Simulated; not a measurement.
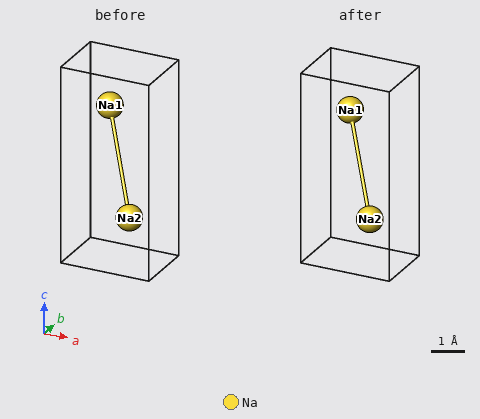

The structure of a crystal of Na (built on the hcp type) (coarse preliminary run) before (left) and after (right) a relaxation, at one scale.

The picture is a ball-and-stick view of the cell of the calculation, seen slightly off an axis.

Method: DFT PBE, scalar-relativistic, plane waves, PAW.

The input:
```yaml
crystal:
  lattice:
    - [3.7682404875, 0.0, 0.0]
    - [-1.8841202437, 3.2633919897, 0.0]
    - [0.0, 0.0, 6.1547927962]
  atoms:
    - { symbol: Na, position: [0.3333333333, 0.6666666667, 0.75] }
    - { symbol: Na, position: [0.6666666667, 0.3333333333, 0.25] }
basis:
  ecutwfc: 420
  ecutrho_ratio: 4
kpoints:
  mp_grid: { grid: [6, 6, 4] }
hamiltonian:
  xc: pbe
scf:
  occupations: { method: gaussian, width: 0.05 }
output:
  forces: true
  stress: true
  eigenvalues: true
relax:
  f_tol: 0.03
  max_steps: 60
  cell: { stress_tol: 0.3 }
```

**What changed between the two?**

After 2 accepted moves (3 points after the start) the energy has fallen by 2.6 meV per atom. All forces vanish by symmetry, so only the cell relaxes. Pressure: −0.17 GPa at the start and −0.01 GPa at the end. At 1 point the geometry stayed and the basis and grid were re-selected for the new cell (energy shift of less than 0.05 meV per atom at most each time). The atoms keep their places relative to the cell (all moves are under 0.005 Å). Cell: a = b 3.768 → 3.790 Å (+0.6 %), c 6.155 → 5.955 Å (−3.3 %). Volume −2.1 %. Some distances before and after: Na1–Na2 3.769 → 3.695 Å, Na1–Na1 3.768 → 3.790 Å. The space group stays P6_3/mmc (No. 194).

Run time: the PBE cell relaxation behind this (2 atoms in its input) took 2.9 s of wall time on 2 threads (processor not recorded). The program was a development build.
